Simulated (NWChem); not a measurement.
# A workflow on the pair BH3O2···CH4Si

Aim: the energy (singlet CH7BO2Si, M06-2X/cc-pVDZ), then a single-point energy (singlet BH3O2, M06-2X/cc-pVDZ), then a single-point energy (singlet CH4Si, M06-2X/cc-pVDZ), then a single-point energy (singlet BH3O2, M06-2X/cc-pVDZ), then a single-point energy (singlet CH4Si, M06-2X/cc-pVDZ) of CH7BO2Si and its partners. 

The results are computed with NWChem 7.3.0.

## Step 1: Starting point

CH7BO2Si has 12 atoms, charge 0, and is taken as a singlet. The two molecules were placed rigidly side by side, at 0.85 times their contact distance; the pair isn't optimised.

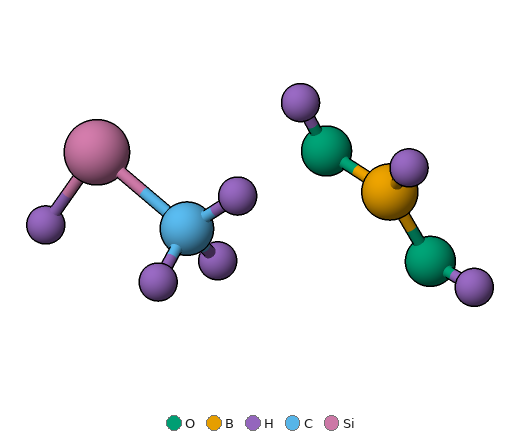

The structure, seen from a chosen angle (oxygen teal, boron amber, hydrogen purple, carbon blue, silicon pink).

## Step 2: The energy at M06-2X/cc-pVDZ (run 1)

Contents of sp.nw:

```
start sp
title "CH7BO2Si"
memory 2200 mb

geometry noautosym nocenter noautoz
  O       -1.183230      -0.513830      -0.244120
  B        0.042470       0.038770      -0.065220
  O        0.573570      -0.043130       1.180180
  H       -1.501730      -0.422830      -1.142920
  H        0.630770       0.576270      -0.968420
  H        1.438170       0.364770       1.240480
  C        2.394400      -2.125140       0.437980
  Si       3.516850      -1.988940       1.955440
  H        2.680740      -3.002220      -0.156470
  H        2.409610      -1.241600      -0.201260
  H        1.362440      -2.314440       0.761040
  H        3.165000      -3.383150       2.480740
end

basis spherical bse
  * library cc-pVDZ
end

dft
  xc m06-2x
  grid fine
  convergence energy 1e-08
  iterations 100
  mulliken
  print low
end

task dft
```

Run with:

```console
$ nwchem sp.nw > sp.out
```

What it wrote:

```text
[...]
 d= 0,ls=0.0,diis     1   -506.9386560188 -7.00D+02  9.37D-03  7.71D-01     5.1
[...]
 d= 0,ls=0.0,diis    10   -507.0333662035 -9.47D-10  4.43D-07  4.89D-10    41.7
         Total DFT energy =     -507.033366203451
      One electron energy =    -1081.089624570841
           Coulomb energy =      431.042513431444
    Exchange-Corr. energy =      -50.137279348673
 Nuclear repulsion energy =      193.151024284618
[...]
      Total Density - Mulliken Population Analysis
     ---------------------------------------------
    Atom       Charge   Shell Charges
 -----------   ------   -------------------------------------------------------
    1 O    8     8.10   2.00  0.84  0.78  2.88  1.59  0.01
    2 B    5     4.97   2.01  0.57  0.26  1.54  0.30  0.28
    3 O    8     8.12   2.00  0.84  0.78  2.88  1.60  0.01
    4 H    1     0.84   0.69  0.06  0.08
    5 H    1     1.13   0.76  0.36  0.01
    6 H    1     0.83   0.69  0.06  0.08
    7 C    6     6.31   2.01  0.65  0.48  2.10  1.05  0.02
    8 Si  14    13.81   2.00  2.02  0.94  0.80  6.01  1.14  0.75  0.15
    9 H    1     0.94   0.73  0.18  0.03
   10 H    1     0.95   0.74  0.18  0.03
[...]
```

Wall time 42 s (1 thread of Intel Xeon Platinum 8488C (Sapphire Rapids), shared host); peak memory 0.12 GiB.

## Step 3: BH3O2: the energy at M06-2X/cc-pVDZ (run 2)

Contents of bh3o2.nw:

```
START bh3o2
memory 2200 mb
charge 0

GEOMETRY units angstroms noautosym nocenter noautoz
  O       -1.183230      -0.513830      -0.244120
  B        0.042470       0.038770      -0.065220
  O        0.573570      -0.043130       1.180180
  H       -1.501730      -0.422830      -1.142920
  H        0.630770       0.576270      -0.968420
  H        1.438170       0.364770       1.240480
END

BASIS spherical bse
  * library cc-pVDZ
END

DFT
  xc m06-2x
  mult 1
  grid fine
  convergence energy 1e-08
  iterations 100
  mulliken
  print low
END

TASK dft
```

Run with:

```console
$ nwchem bh3o2.nw > bh3o2.out
```

What it wrote:

```text
[...]
 d= 0,ls=0.0,diis     1   -177.0670879378 -2.44D+02  1.57D-02  6.68D-01     0.8
[...]
 d= 0,ls=0.0,diis     7   -177.1456728312 -7.21D-09  1.05D-06  5.46D-09     4.4
         Total DFT energy =     -177.145672831195
      One electron energy =     -374.539368075536
           Coulomb energy =      153.081852399332
    Exchange-Corr. energy =      -22.393406518026
 Nuclear repulsion energy =       66.705249363035
[...]
      Total Density - Mulliken Population Analysis
     ---------------------------------------------
    Atom       Charge   Shell Charges
 -----------   ------   -------------------------------------------------------
    1 O    8     8.11   2.00  0.84  0.78  2.88  1.60  0.01
    2 B    5     4.96   2.01  0.57  0.25  1.55  0.30  0.28
    3 O    8     8.11   2.00  0.84  0.78  2.88  1.60  0.01
    4 H    1     0.84   0.69  0.06  0.08
    5 H    1     1.14   0.76  0.37  0.01
    6 H    1     0.84   0.69  0.06  0.08
[...]
```

Run time: 5.1 s. Hardware: 1 thread of Intel Xeon Platinum 8488C (Sapphire Rapids), shared host; peak memory 0.11 GiB.

## Step 4: CH4Si: a single-point energy at M06-2X/cc-pVDZ (run 3)

Contents of a.nw:

```
start a
memory stack 880 mb heap 220 mb global 1100 mb
charge 0

geometry units au noautosym nocenter noautoz
 C    4.52476023  -4.01593258   0.82766225
 Si   6.64588332  -3.75855188   3.69524605
 H    5.06586441  -5.67337357  -0.29568545
 H    4.55350297  -2.34628396  -0.38032628
 H    2.57463846  -4.37365773   1.43815717
 H    5.98098318  -6.39322694   4.68791919
end

basis spherical bse
 * library cc-pVDZ
end

dft
 xc m06-2x
 mult 1
 grid fine
 convergence energy 1e-08
 maxiter 100
 mulliken
 noprint "final vectors analysis"
end

task dft energy
```

Run with:

```console
$ nwchem a.nw > a.out
```

What it wrote:

```text
[...]
          Wavefunction type:  closed shell.
          No. of atoms     :     6
          No. of electrons :    24
[...]
          Charge           :     0
          Spin multiplicity:     1
[...]
          AO basis - number of functions:    52
[...]
              XC Information
              --------------
                       M06-2X Method XC Functional
                     Hartree-Fock (Exact) Exchange  0.540
                        M06-2X Exchange Functional  1.000
                      M06-2X Correlation Potential  1.000
[...]
 d= 0,ls=0.0,diis     1   -329.8700665993 -3.78D+02  7.62D-03  1.11D-01     1.4
[...]
 d= 0,ls=0.0,diis     8   -329.8865364223 -9.76D-10  4.35D-07  2.19D-10     7.8
         Total DFT energy =     -329.886536422316
      One electron energy =     -551.019493619087
           Coulomb energy =      200.263200911116
    Exchange-Corr. energy =      -27.733892171195
 Nuclear repulsion energy =       48.603648456850
[...]
      Total Density - Mulliken Population Analysis
     ---------------------------------------------
    Atom       Charge   Shell Charges
 -----------   ------   -------------------------------------------------------
    1 C    6     6.30   2.01  0.65  0.48  2.10  1.04  0.02
    2 Si  14    13.79   2.00  2.02  0.95  0.80  6.01  1.14  0.73  0.15
    3 H    1     0.93   0.73  0.18  0.03
    4 H    1     0.94   0.74  0.17  0.03
    5 H    1     0.93   0.73  0.18  0.03
    6 H    1     1.11   0.72  0.38  0.01
[...]
```

Run time: 8.7 s. Hardware: 1 thread of Intel Xeon Platinum 8488C (Sapphire Rapids), shared host; peak memory 0.11 GiB.

## Step 5: BH3O2 among ghost functions: a single-point energy at M06-2X/cc-pVDZ (with ghost functions) (run 4)

Contents of struct.nw:

```
start struct
title "BH3O2 energy"
memory stack 880 mb heap 220 mb global 1100 mb

geometry units angstrom noautosym nocenter noautoz
  O     -1.183230    -0.513830    -0.244120
  B      0.042470     0.038770    -0.065220
  O      0.573570    -0.043130     1.180180
  H     -1.501730    -0.422830    -1.142920
  H      0.630770     0.576270    -0.968420
  H      1.438170     0.364770     1.240480
  bqC      2.394400    -2.125140     0.437980
  bqSi     3.516850    -1.988940     1.955440
  bqH      2.680740    -3.002220    -0.156470
  bqH      2.409610    -1.241600    -0.201260
  bqH      1.362440    -2.314440     0.761040
  bqH      3.165000    -3.383150     2.480740
end

basis spherical bse
  O library cc-pVDZ
  B library cc-pVDZ
  H library cc-pVDZ
  bqC library C cc-pVDZ
  bqSi library Si cc-pVDZ
  bqH library H cc-pVDZ
end

dft
  xc m06-2x
  grid fine
  convergence energy 1e-08
  maxiter 100
  mulliken
  noprint "final vectors analysis"
end

task dft energy
```

Run with:

```console
$ nwchem struct.nw > struct.out
```

What it wrote:

```text
[...]
          Wavefunction type:  closed shell.
          No. of atoms     :    12
          No. of electrons :    24
[...]
          Charge           :     0
          Spin multiplicity:     1
[...]
          AO basis - number of functions:   109
[...]
              XC Information
              --------------
                       M06-2X Method XC Functional
                     Hartree-Fock (Exact) Exchange  0.540
                        M06-2X Exchange Functional  1.000
                      M06-2X Correlation Potential  1.000
[...]
 d= 0,ls=0.0,diis     1   -177.0695664394 -2.44D+02  8.46D-03  6.64D-01     4.1
[...]
 d= 0,ls=0.0,diis     8   -177.1481515404 -3.77D-09  3.42D-07  2.02D-09    30.8
         Total DFT energy =     -177.148151540373
      One electron energy =     -374.490227012711
           Coulomb energy =      153.023986995581
    Exchange-Corr. energy =      -22.387160886278
 Nuclear repulsion energy =       66.705249363035
[...]
      Total Density - Mulliken Population Analysis
     ---------------------------------------------
    Atom       Charge   Shell Charges
 -----------   ------   -------------------------------------------------------
    1 O    8     8.10   2.00  0.84  0.78  2.88  1.59  0.01
    2 B    5     4.94   2.01  0.57  0.24  1.55  0.29  0.28
    3 O    8     8.11   2.00  0.84  0.79  2.88  1.59  0.01
    4 H    1     0.84   0.69  0.06  0.08
    5 H    1     1.14   0.76  0.37  0.01
    6 H    1     0.83   0.69  0.06  0.08
    7 X    0     0.01  -0.00 -0.00 -0.00 -0.00  0.01  0.00
    8 X    0     0.01  -0.00 -0.00 -0.00  0.00 -0.00 -0.00  0.01  0.00
    9 X    0     0.00   0.00  0.00  0.00
   10 X    0     0.01  -0.00  0.01  0.00
[...]
```

Run time: 32 s. Hardware: 1 thread of Intel Xeon Platinum 8488C (Sapphire Rapids), shared host; peak memory 0.12 GiB.

## Step 6: CH4Si among ghost functions: a single-point energy at M06-2X/cc-pVDZ (with ghost functions) (run 5)

Contents of geom.nw:

```
start geom
memory total 2200 mb
geometry units atomic noautosym nocenter noautoz
  C    4.52476023  -4.01593258   0.82766225
  Si   6.64588332  -3.75855188   3.69524605
  H    5.06586441  -5.67337357  -0.29568545
  H    4.55350297  -2.34628396  -0.38032628
  H    2.57463846  -4.37365773   1.43815717
  H    5.98098318  -6.39322694   4.68791919
  bqO     -2.235981    -0.970998    -0.461320
  bqB      0.080257     0.073265    -0.123248
  bqO      1.083890    -0.081504     2.230217
  bqH     -2.837858    -0.799033    -2.159806
  bqH      1.191983     1.088992    -1.830049
  bqH      2.717747     0.689315     2.344167
end
basis spherical bse
  C library cc-pVDZ
  Si library cc-pVDZ
  H library cc-pVDZ
  bqO library O cc-pVDZ
  bqB library B cc-pVDZ
  bqH library H cc-pVDZ
end
dft
  xc m06-2x
  grid fine
  convergence energy 1e-08
  maxiter 100
  mulliken
  noprint "final vectors analysis"
end
task dft energy
```

Run with:

```console
$ nwchem geom.nw > geom.out
```

What it wrote:

```text
[...]
          Wavefunction type:  closed shell.
          No. of atoms     :    12
          No. of electrons :    24
[...]
          Charge           :     0
          Spin multiplicity:     1
[...]
          AO basis - number of functions:   109
[...]
              XC Information
              --------------
                       M06-2X Method XC Functional
                     Hartree-Fock (Exact) Exchange  0.540
                        M06-2X Exchange Functional  1.000
                      M06-2X Correlation Potential  1.000
[...]
 d= 0,ls=0.0,diis     1   -329.8703879736 -3.78D+02  3.65D-03  1.11D-01     4.5
[...]
 d= 0,ls=0.0,diis     8   -329.8868260368 -1.15D-09  2.45D-07  2.93D-10    31.2
         Total DFT energy =     -329.886826036778
      One electron energy =     -551.010450692483
           Coulomb energy =      200.252788979875
    Exchange-Corr. energy =      -27.732812781020
 Nuclear repulsion energy =       48.603648456850
[...]
      Total Density - Mulliken Population Analysis
     ---------------------------------------------
    Atom       Charge   Shell Charges
 -----------   ------   -------------------------------------------------------
    1 C    6     6.30   2.01  0.65  0.48  2.10  1.05  0.02
    2 Si  14    13.79   2.00  2.02  0.95  0.80  6.01  1.14  0.73  0.15
    3 H    1     0.93   0.73  0.18  0.03
    4 H    1     0.93   0.74  0.16  0.03
    5 H    1     0.92   0.73  0.16  0.03
    6 H    1     1.11   0.72  0.38  0.01
    7 X    0    -0.00   0.00  0.00 -0.00  0.00 -0.00  0.00
    8 X    0     0.01  -0.00 -0.00  0.00 -0.00  0.01 -0.00
    9 X    0    -0.00   0.00  0.00 -0.00 -0.00  0.00 -0.00
   10 X    0    -0.00  -0.00 -0.00 -0.00
[...]
```

It took 32 s on 1 thread of Intel Xeon Platinum 8488C (Sapphire Rapids), shared host; peak memory 0.12 GiB.

## Step 7: Summary of results

| quantity | value |
| --- | --- |
| run 1, M06-2X/cc-pVDZ: total energy | -507.03337 Eh |
| BH3O2: total energy | -177.14567 Eh |
| CH4Si: total energy | -329.88654 Eh |
| CH4Si: dipole moment | 1.07 D |
| BH3O2 among ghost functions: total energy | -177.14815 Eh |
| BH3O2 among ghost functions: dipole moment | 2.17 D |
| CH4Si among ghost functions: total energy | -329.88683 Eh |
| CH4Si among ghost functions: dipole moment | 1.05 D |
| interaction energy of the rigid parts BH3O2 and CH4Si (parts in their own basis; closest atoms 2.37 Å apart) | -0.031 eV |
| interaction energy of the rigid parts BH3O2 and CH4Si (parts in the whole basis, counterpoise; closest atoms 2.37 Å apart) | 0.044 eV |

The interaction energy of the rigid parts BH3O2 and CH4Si (parts in their own basis; closest atoms 2.37 Å apart) is −0.03 eV (−3.0 kJ/mol). Without counterpoise this holds the superposition error of the basis. The interaction energy of the rigid parts BH3O2 and CH4Si (parts in the whole basis, counterpoise; closest atoms 2.37 Å apart) is 0.04 eV (4.2 kJ/mol): the parts repel at this shape. The basis-set superposition error is 7.3 kJ/mol. It is larger than the uncorrected attraction, which is thus an artefact of the basis. Mulliken charges (run 1, M06-2X/cc-pVDZ) run from -0.31 on C7 to +0.19 on Si8.
